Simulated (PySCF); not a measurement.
## Electronic structure of C$_{5}$H$_{13}$NO$_{2}$Si$_{2}$ in real space

```xyz
23

N     4.6904    0.2915    0.3275
Si    3.1636    1.0955    0.3774
Si    1.6809   -0.5488   -0.1832
O     0.2810    0.2765   -0.0902
C    -0.9972   -0.1767   -0.3997
C    -2.0165    0.9700   -0.3434
C    -3.3584    0.2739   -0.1497
C    -3.0446   -1.0067    0.5979
O    -3.8494   -1.7468    1.0937
C    -1.5442   -1.1937    0.6046
H     5.5122    0.7967    0.6164
H     4.9197   -0.2899   -0.4618
H     3.1049    1.6044    1.7547
H     3.1057    2.3043   -0.4764
H     1.6172   -1.7466    0.6750
H     1.7999   -1.1333   -1.5369
H    -0.9863   -0.6242   -1.4037
H    -1.9810    1.5908   -1.2362
H    -1.7748    1.5939    0.5183
H    -3.7994   -0.0084   -1.1088
H    -4.0949    0.8712    0.3865
H    -1.2606   -2.2232    0.3921
H    -1.1732   -0.9433    1.6018
```

Geometry: GFN2-xTB.

These are results of PBE0/pcSseg-1, SCF density, gas phase, non-relativistic in PySCF 2.14.0, not measurements.

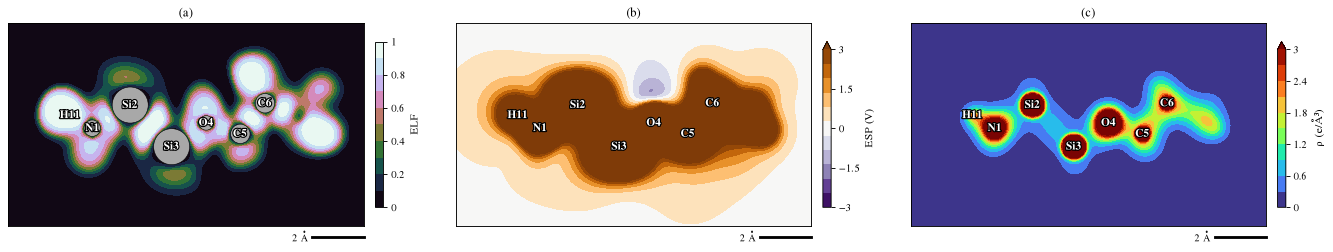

Figure 1. (a) electron localisation function; (b) molecular electrostatic potential; (c) total electron density on the plane of atoms Si3, O4 and C5. Grey discs cover the atomic cores in the ELF map.

### Read the bonding off the picture.

The plane passes through N, Si, O, C and H nuclei.
C–C (1.54 Å): ρ at the midpoint is about 1.7 e/Å³; the ELF peaks at about 0.95 between the atoms; localised, covalent bonding.
Si–O (1.63 Å): ρ at the midpoint is about 1.1 e/Å³; the ELF peaks at about 0.85 between the atoms (a polar covalent bond).
Si–N (1.73 Å): ρ at the midpoint is about 1.1 e/Å³; the ELF peaks at about 0.90 between the atoms; a shared but strongly polarised pair.
Si–Si (2.28 Å): ρ at the midpoint is about 0.72 e/Å³; the ELF peaks at about 1 between the atoms: a shared electron pair.
N–H (1.01 Å): ρ is about 2.8 e/Å³ halfway; the ELF climbs to about 1 towards the hydrogen, as it does in any bond to H; an ordinary covalent bond to hydrogen.
The ELF also peaks beside O4, away from the bonds: lone-pair regions.
In this plane, outside the dense part of the molecule, the potential is most negative (−1.4 V) near O4.

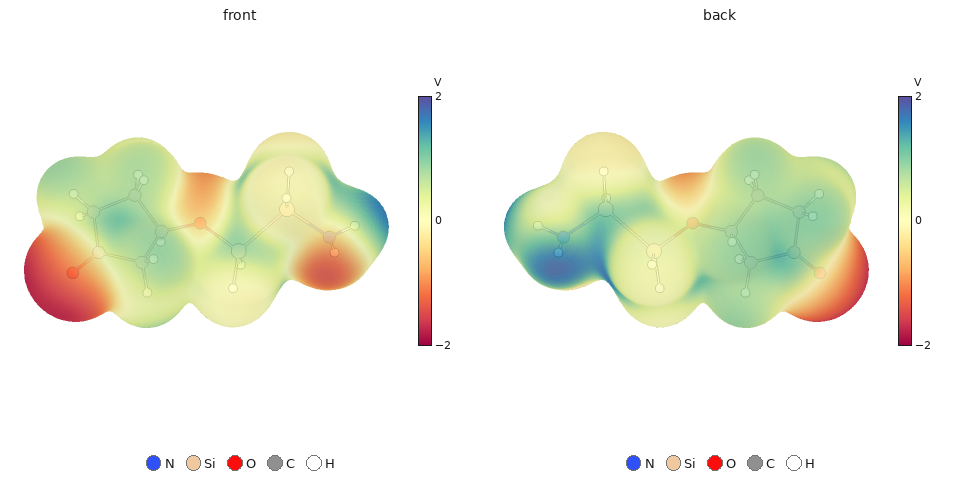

Figure 2. The molecular electrostatic potential painted on the density surface at 0.002 e/bohr³, seen from the front and from behind; red is negative and blue positive.

### Where is the surface potential most negative and most positive?

The most negative region (about −1.7 V, or −39 kcal/mol for a unit charge) lies over O9, the most positive (about +1.7 V, or +39 kcal/mol for a unit charge) over Si3, H11 and H12. O9 is a likely acceptor of a hydrogen bond.

### What dipole moment does the calculation give?

Its dipole moment is 3.46 D.

Time and hardware: the PBE0/pcSseg-1 NMR shielding run behind this (23 atoms in its input) took 85 s on one thread of Arm Neoverse V1, with a peak memory of 1.1 GiB. The host was shared with other jobs, which can slow a run.
